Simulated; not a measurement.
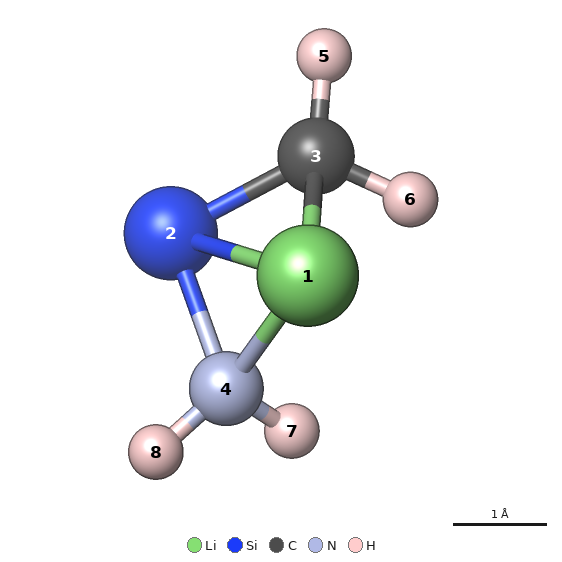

Atoms carry their numbers in the input. The geometry was computed by an optimisation with PBE-D4/def2-SVP. No frequency run is at hand to confirm it as a minimum.

Describe the coordination of atom 2.

Answer. Si2 has 3 neighbours (Li1 at 2.47, C3 at 1.80, N4 at 1.91 Å); the arrangement is trigonal pyramidal.

Describe the coordination of atom 1.

Answer. Li1 has 3 neighbours (Si2 at 2.47, C3 at 2.08, N4 at 1.94 Å); the arrangement is trigonal pyramidal.

What is the dihedral angle N4–Li1–C3–Si2?

Answer. 34° in size, that is gauche.

Cost: the run behind this (8 atoms in its input) needed 28 s of wall time on 2 threads of Intel Xeon Platinum 8488C. The host was shared, so the time is rough. The program was a development build.
